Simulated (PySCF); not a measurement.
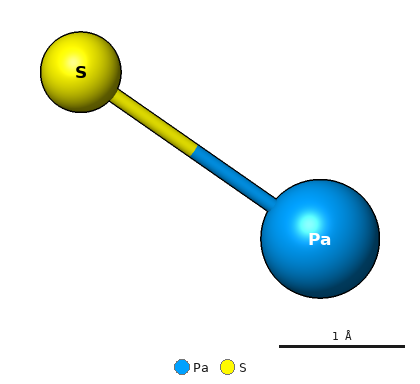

A diatomic species, drawn at its PW91/ANO-RCC-VDZP (UKS) bond length. State: neutral, quartet. Singly occupied orbitals: δ↑ φ↑ σ↑. Program: PySCF 2.14.0; spin-free X2C-1e, Gaussian nucleus.

Give the equilibrium distance, the harmonic wavenumber and the dissociation energy to ground-configuration atoms with B3LYP/ANO-RCC-VDZP (UKS); HF/ANO-RCC-VDZP (UHF); MP2/ANO-RCC-VDZP (UHF); PW91/ANO-RCC-VDZP (UKS); SCS-MP2/ANO-RCC-VDZP (UHF); wB97X/ANO-RCC-VDZP (UKS).

The species is PaS.

```csv
level,r_e (Å),ω_e (cm⁻¹),D_e (eV)
B3LYP/ANO-RCC-VDZP (UKS),2.395,448,5.76
HF/ANO-RCC-VDZP (UHF),2.381,480,4.45
MP2/ANO-RCC-VDZP (UHF),2.344,495,6.19
PW91/ANO-RCC-VDZP (UKS),2.382,449,6.44
SCS-MP2/ANO-RCC-VDZP (UHF),2.350,495,5.86
wB97X/ANO-RCC-VDZP (UKS),2.378,468,5.51
```

The run warned: occupation changed along the curve.
